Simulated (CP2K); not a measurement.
# Core excitations of 2-methylthiopyridine, part 2 of 2

Wanted: line positions and strengths at the S L₂,₃ edge of 2-methylthiopyridine.

CP2K 2026.2; core excitations of 2-methylthiopyridine by linear-response TDDFT with core-valence separation.

So far. Step 2 (Geometry): The optimisation converged. Bond lengths (Å): C1–S2 1.805, S2–C3 1.764, C3–C4 1.412, C3–N8 1.342, C4–C5 1.387, C5–C6 1.402, C6–C7 1.392, C7–N8 1.349, C–H 1.088 to 1.096. Step 4 (GW2X correction, S L₂,₃ edge): The lowest line over the strength cut lies at 166.90 eV, against 163.89 eV (PBEh(45%), aug-cc-pVDZ).

## Step 5: Another functional, S L₂,₃ edge

Level of this step: core excitations by linear-response TDDFT with core-valence separation, all-electron GAPW, BHandHLYP, spin-orbit coupling (CP2K).

Changed: functional from PBEh(45%) to BHandHLYP.

The input, run.inp:

```
&GLOBAL
  PROJECT mol
  RUN_TYPE ENERGY
  PRINT_LEVEL LOW
  PREFERRED_DIAG_LIBRARY SCALAPACK
&END GLOBAL
&FORCE_EVAL
  &DFT
    BASIS_SET_FILE_NAME EMSL_BASIS_SETS
    POTENTIAL_FILE_NAME POTENTIAL
    AUTO_BASIS RI_XAS MEDIUM
    CHARGE 0
    &MGRID
      CUTOFF 300
      REL_CUTOFF 50
      NGRIDS 5
    &END MGRID
    &QS
      METHOD GAPW
    &END QS
    &POISSON
      PERIODIC NONE
      PSOLVER WAVELET
    &END POISSON
    &SCF
      SCF_GUESS ATOMIC
      EPS_SCF 1.0E-07
      MAX_SCF 60
    &END SCF
    &RELATIVISTIC
      METHOD ZORA
      ZORA_TYPE MP
      TRANSFORMATION ATOM
    &END RELATIVISTIC
    &XC
      &XC_FUNCTIONAL
        &HYB_GGA_XC_BHANDHLYP
        &END HYB_GGA_XC_BHANDHLYP
      &END XC_FUNCTIONAL
      &HF
        FRACTION 0.5
        &MEMORY
          MAX_MEMORY 4800
        &END MEMORY
      &END HF
    &END XC
    &XAS_TDP
      &DONOR_STATES
        DEFINE_EXCITED BY_INDEX
        ATOM_LIST 2
        STATE_TYPES 2p
        N_SEARCH 12
        LOCALIZE
      &END DONOR_STATES
      TAMM_DANCOFF T
      N_EXCITED 16
      EXCITATIONS RCS_SINGLET
      EXCITATIONS RCS_TRIPLET
      SOC
      GRID S 150 200
      &KERNEL
        RI_REGION 3
        &XC_FUNCTIONAL
          &HYB_GGA_XC_BHANDHLYP
          &END HYB_GGA_XC_BHANDHLYP
        &END XC_FUNCTIONAL
        &EXACT_EXCHANGE
          FRACTION 0.5
        &END EXACT_EXCHANGE
      &END KERNEL
    &END XAS_TDP
    &LOCALIZE
    &END LOCALIZE
  &END DFT
  &SUBSYS
    &CELL
      ABC 16 16 16
      PERIODIC NONE
    &END CELL
    &TOPOLOGY
      &CENTER_COORDINATES
      &END CENTER_COORDINATES
    &END TOPOLOGY
    &COORD
      C    -2.864049    0.494683   -0.092639
      S    -1.851543   -0.609466   -1.100150
      C    -0.255347   -0.320221   -0.407661
      C     0.836432   -1.024101   -0.960822
      C     2.099445   -0.804265   -0.430488
      C     2.248220    0.106556    0.624959
      C     1.108008    0.749776    1.098817
      N    -0.132022    0.549581    0.607158
      H    -3.891362    0.376644   -0.456219
      H    -2.802306    0.216050    0.965087
      H    -2.537889    1.534001   -0.210486
      H     0.682370   -1.719667   -1.785553
      H     2.963227   -1.332471   -0.835003
      H     3.221797    0.313118    1.065447
      H     1.175019    1.469782    1.917552
    &END COORD
    &KIND C
      BASIS_SET aug-cc-pVDZ
      POTENTIAL ALL
    &END KIND
    &KIND S
      BASIS_SET aug-cc-pVDZ
      POTENTIAL ALL
    &END KIND
    &KIND N
      BASIS_SET aug-cc-pVDZ
      POTENTIAL ALL
    &END KIND
    &KIND H
      BASIS_SET aug-cc-pVDZ
      POTENTIAL ALL
    &END KIND
  &END SUBSYS
&END FORCE_EVAL
```

Launch:

```sh
> OMP_NUM_THREADS=2 cp2k.psmp -i run.inp -o run.out
```

Numbers of over 12 decimals in the logs are rounded to 6 here.

The program printed:

```text
 [... SCF ...]
 Total energy:                                              -687.342597
 [...]
  # Start of calculations for donor state of type 2p for atom   2 of kind S
    The following localized MO(s) have been associated with the donor state(s)
    based on the overlap with the components of a minimal STO basis:
                                             Spin   MO index     overlap(sum)
                                                1         10          1.58232
[...]
1        12      1.000
    Calculations done:
    First singlet XAS excitation energy (eV):                165.423407
    First triplet XAS excitation energy (eV):                165.148966
    First SOC XAS excitation energy (eV):                    164.819541
  !===========================================================================!
  !     End of TDDFPT driven X-rays absorption spectroscopy calculations      !
  !===========================================================================!
 ENERGY| Total FORCE_EVAL ( QS ) energy [hartree]           -687.342597
```

Elapsed: 2.8 min, on 2 threads of Arm Neoverse V2, shared host; peak memory 4 GiB.

The lowest line over the strength cut lies at 165.05 eV, against 163.89 eV (PBEh(45%), aug-cc-pVDZ).

## Step 6: Another basis, S L₂,₃ edge

Changed: basis from aug-cc-pVDZ to aug-pc-1.

The input, run.inp:

```
&GLOBAL
  PROJECT mol
  RUN_TYPE ENERGY
  PRINT_LEVEL LOW
  PREFERRED_DIAG_LIBRARY SCALAPACK
&END GLOBAL
&FORCE_EVAL
  &DFT
    BASIS_SET_FILE_NAME EMSL_BASIS_SETS
    POTENTIAL_FILE_NAME POTENTIAL
    AUTO_BASIS RI_XAS MEDIUM
    CHARGE 0
    &MGRID
      CUTOFF 300
      REL_CUTOFF 50
      NGRIDS 5
    &END MGRID
    &QS
      METHOD GAPW
    &END QS
    &POISSON
      PERIODIC NONE
      PSOLVER WAVELET
    &END POISSON
    &SCF
      SCF_GUESS ATOMIC
      EPS_SCF 1.0E-07
      MAX_SCF 60
    &END SCF
    &RELATIVISTIC
      METHOD ZORA
      ZORA_TYPE MP
      TRANSFORMATION ATOM
    &END RELATIVISTIC
    &XC
      &XC_FUNCTIONAL
        &HYB_GGA_XC_PBEH
          _BETA 0.45
        &END HYB_GGA_XC_PBEH
      &END XC_FUNCTIONAL
      &HF
        FRACTION 0.45
        &MEMORY
          MAX_MEMORY 4800
        &END MEMORY
      &END HF
    &END XC
    &XAS_TDP
      &DONOR_STATES
        DEFINE_EXCITED BY_INDEX
        ATOM_LIST 2
        STATE_TYPES 2p
        N_SEARCH 12
        LOCALIZE
      &END DONOR_STATES
      TAMM_DANCOFF T
      N_EXCITED 16
      EXCITATIONS RCS_SINGLET
      EXCITATIONS RCS_TRIPLET
      SOC
      GRID S 150 200
      &KERNEL
        RI_REGION 3
        &XC_FUNCTIONAL
          &HYB_GGA_XC_PBEH
            _BETA 0.45
          &END HYB_GGA_XC_PBEH
        &END XC_FUNCTIONAL
        &EXACT_EXCHANGE
          FRACTION 0.45
        &END EXACT_EXCHANGE
      &END KERNEL
    &END XAS_TDP
    &LOCALIZE
    &END LOCALIZE
  &END DFT
  &SUBSYS
    &CELL
      ABC 16 16 16
      PERIODIC NONE
    &END CELL
    &TOPOLOGY
      &CENTER_COORDINATES
      &END CENTER_COORDINATES
    &END TOPOLOGY
    &COORD
      C    -2.864049    0.494683   -0.092639
      S    -1.851543   -0.609466   -1.100150
      C    -0.255347   -0.320221   -0.407661
      C     0.836432   -1.024101   -0.960822
      C     2.099445   -0.804265   -0.430488
      C     2.248220    0.106556    0.624959
      C     1.108008    0.749776    1.098817
      N    -0.132022    0.549581    0.607158
      H    -3.891362    0.376644   -0.456219
      H    -2.802306    0.216050    0.965087
      H    -2.537889    1.534001   -0.210486
      H     0.682370   -1.719667   -1.785553
      H     2.963227   -1.332471   -0.835003
      H     3.221797    0.313118    1.065447
      H     1.175019    1.469782    1.917552
    &END COORD
    &KIND C
      BASIS_SET aug-pc-1
      POTENTIAL ALL
    &END KIND
    &KIND S
      BASIS_SET aug-pc-1
      POTENTIAL ALL
    &END KIND
    &KIND N
      BASIS_SET aug-pc-1
      POTENTIAL ALL
    &END KIND
    &KIND H
      BASIS_SET aug-pc-1
      POTENTIAL ALL
    &END KIND
  &END SUBSYS
&END FORCE_EVAL
```

The program printed:

```text
 [... SCF ...]
 Total energy:                                              -687.036158
 [...]
  # Start of calculations for donor state of type 2p for atom   2 of kind S
    The following localized MO(s) have been associated with the donor state(s)
    based on the overlap with the components of a minimal STO basis:
                                             Spin   MO index     overlap(sum)
                                                1         10          1.57969
[...]
1        12      1.001
    Calculations done:
    First singlet XAS excitation energy (eV):                163.630674
    First triplet XAS excitation energy (eV):                163.438073
    First SOC XAS excitation energy (eV):                    163.072147
  !===========================================================================!
  !     End of TDDFPT driven X-rays absorption spectroscopy calculations      !
  !===========================================================================!
 ENERGY| Total FORCE_EVAL ( QS ) energy [hartree]           -687.036158
```

Elapsed: 2.7 min, on 2 threads; peak memory 4 GiB.

The lowest line over the strength cut lies at 163.25 eV, against 163.89 eV (PBEh(45%), aug-cc-pVDZ).

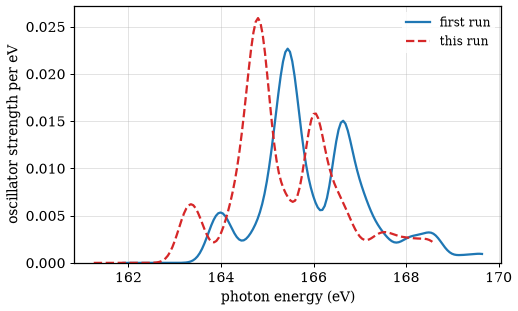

This run beside the first.

## Step 7: The S L₂,₃ edge level by level

```csv
level,exact exchange (%),S2 (eV)
PBEh(45%),45,164.0
BHandHLYP,50,165.2
PBEh(45%) + GW2X,45,167.0
```

First maxima of the broadened partial spectra.

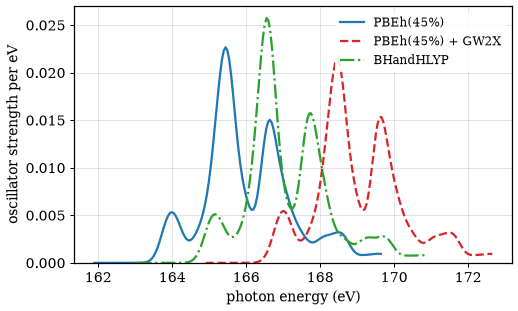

The spectrum at each level.

## Step 8: Results

| Quantity | Value |
| --- | --- |
| S L₂,₃ edge, leading lines, PBEh(45%) + GW2X | S2 168.22 eV |

Lines are vertical, at one geometry, with no vibrational structure. GW2X ionisation energies and lines can be off by 1 to 2 eV either way, and a good line position may hide errors that cancel. Rydberg lines, and the discretised continuum above threshold, depend on the basis and the box.

[Banner, clock and machine lines of the logs are left out without a mark of their own.]

[Logs are printed without paths, hosts, clocks, repeated set-up lines and the standing remarks that a program may print on its own settings, such as how far it seeks lower states.]

[Hosts, paths, dates, database ids (printed as entryN), source tags and the programs' standing remarks are cut or masked in the printed files.]
